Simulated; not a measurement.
**BH6NOSi: density, localisation and related maps**

Input file:

```
crystal:
  periodic: [false, false, false]
  atoms:
    - {symbol: B, position_ang: [-1.335424, 0.095455, 0.233719]}
    - {symbol: Si, position_ang: [0.278367, 0.342465, -0.815390]}
    - {symbol: N, position_ang: [0.001519, -0.743095, 0.678463]}
    - {symbol: O, position_ang: [1.433220, 1.469350, -0.482494]}
    - {symbol: H, position_ang: [-2.182128, -0.614088, -0.229823]}
    - {symbol: H, position_ang: [-1.628680, 0.936535, 1.033514]}
    - {symbol: H, position_ang: [0.796517, -0.582934, -1.863355]}
    - {symbol: H, position_ang: [-0.031928, -1.750201, 0.610538]}
    - {symbol: H, position_ang: [0.414517, -0.458827, 1.556060]}
    - {symbol: H, position_ang: [2.337220, 1.254040, -0.718131]}
basis:
  gaussian: {orbitals: def2-TZVPP}
hamiltonian: {xc: pbe0, dispersion: d4}
output: {orbitals: {seedname: orbitals}}
```

Command:

```sh
dft run in.yaml --threads 2 --pin off --events-out ev --progress --plain --max-ram 4352MiB
```

Geometry: PBE0-D4/def2-TZVP.

Computed with RKS PBE0-D4/def2-TZVPP.

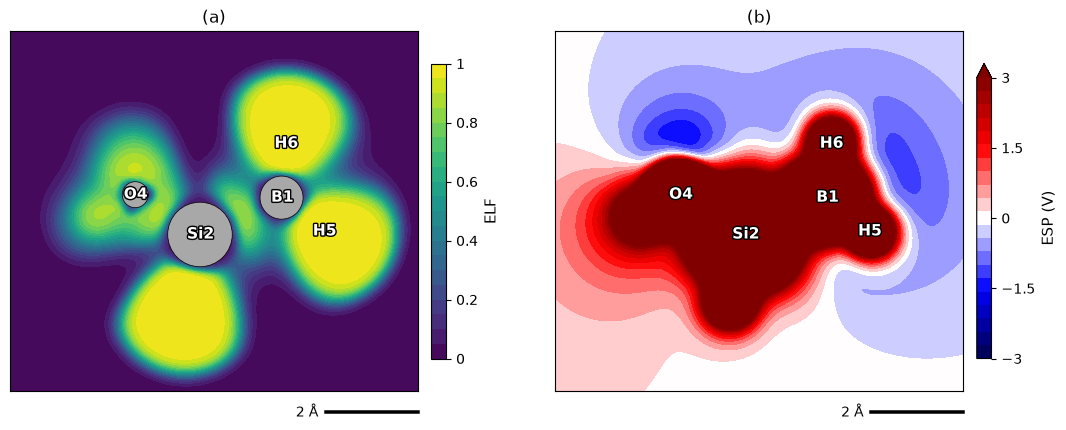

Figure 1. (a) electron localisation function; (b) molecular electrostatic potential on the plane of atoms B1, Si2 and O4. Grey discs cover the atomic cores in the ELF map.

### Interpret the plot.

The section cuts through B, Si, O and H sites.
Si–O (1.65 Å): the ELF peaks at about 0.85 between the atoms: a shared but strongly polarised pair.
Si–B (1.94 Å): the ELF peaks at about 0.85 between the atoms: a shared electron pair.
B–H (1.20 Å): the ELF climbs to about 1 towards the hydrogen, as it does in any bond to H (an ordinary covalent bond to hydrogen).
The ELF also peaks beside O4, away from the bonds: lone-pair regions.
In this plane, outside the dense part of the molecule, the potential is most negative (−1.5 V) near O4.

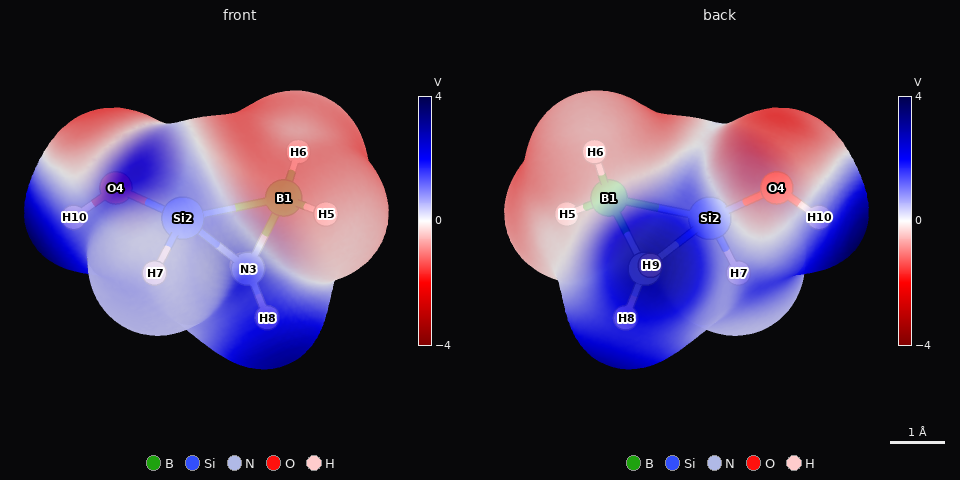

Figure 2. The electrostatic potential painted on the density surface at 0.004 e/bohr³, seen from the front and from behind; the colour scale runs from red (negative) to blue (positive).

### Where is the surface potential most negative and most positive?

The most negative region (about −1.5 V, or −35 kcal/mol for a unit charge) lies over O4, the most positive (about +3.6 V, or +83 kcal/mol for a unit charge) over H10. O4 is a likely acceptor of a hydrogen bond.

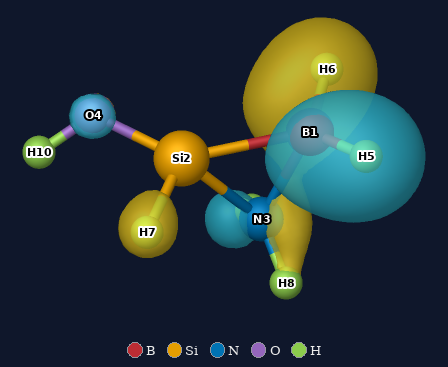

Figure 3. The HOMO−1 at ±0.15 Å⁻³ᐟ² (yellow and cyan are the two phases), seen at a tilt.

### Where does this orbital lie, and at what energy?

By Hirshfeld shares it lies mainly on B1 (about 35 %), H5 (about 25 %), H6 (about 15 %) and N3 (about 5 %). Its energy is −8.76 eV.

Time and hardware: the PBE0-D4/def2-TZVPP single point behind this (10 atoms in its input) took 3.4 s (wall time) on 2 threads of Arm Neoverse V1. The host was shared, and the program was a development build.
